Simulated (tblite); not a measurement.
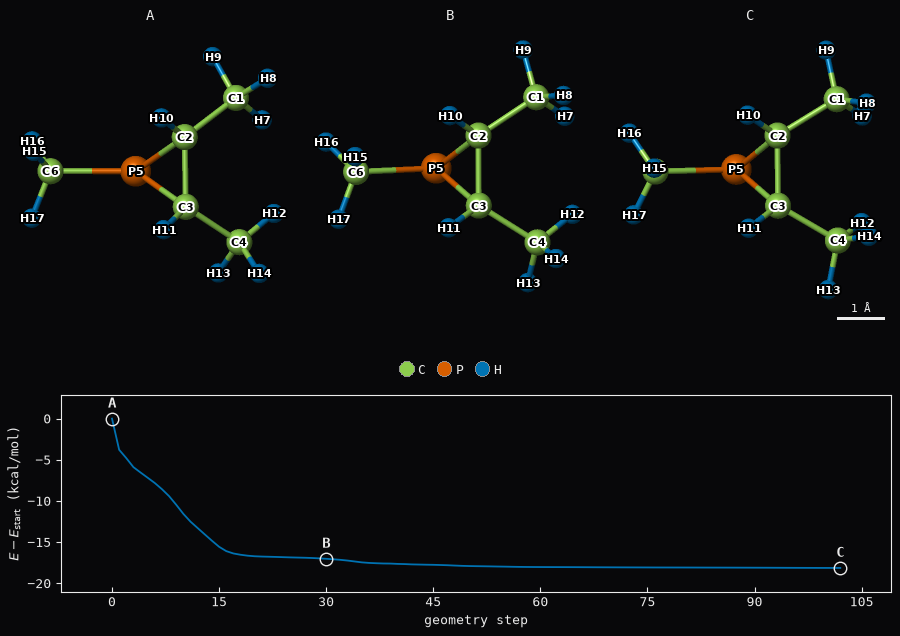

Frames of a relaxation of C5H11P, marked on the history of the run. Style: ball-and-stick. Shown at a tilt.

All numbers below come from GFN2-xTB geometry optimisation, gas phase in tblite. 

> What happens along the run?

H14 moves most after the best rigid fit: 0.84 Å. By element the largest moves are H 0.84 Å, P 0.41 Å, C 0.33 Å. Among the contacts that change: C1–H9 1.123 → 1.088 Å, C1–C2 1.487 → 1.509 Å, P5–C6 1.840 → 1.861 Å, C1–H8 1.111 → 1.091 Å. Among the angles between lasting bonds that change: C3–P5–C6 121.4° → 99.7°, C2–P5–C6 120.3° → 100.1°, C1–C2–P5 112.5° → 119.8°. Groups turn about C3–C4 by about 45°, C1–C2 by about 25°. Over 102 geometry steps the energy falls by 18.1 kcal/mol. From step 0 to 30: H11 moves most (0.55 Å), energy −17.0 kcal/mol. From step 30 to 102: H14 moves most (0.56 Å), energy −1.11 kcal/mol.

```csv
step,"E − E(0), kcal/mol"
0,0.00
1,-3.78
2,-4.79
3,-5.89
4,-6.54
5,-7.18
6,-7.82
7,-8.57
8,-9.42
9,-10.46
10,-11.57
15,-15.56
20,-16.71
25,-16.85
29,-16.97
34,-17.34
39,-17.60
44,-17.74
49,-17.87
54,-17.96
58,-18.01
63,-18.03
68,-18.05
73,-18.06
78,-18.07
83,-18.08
87,-18.09
92,-18.10
97,-18.12
102,-18.13
```
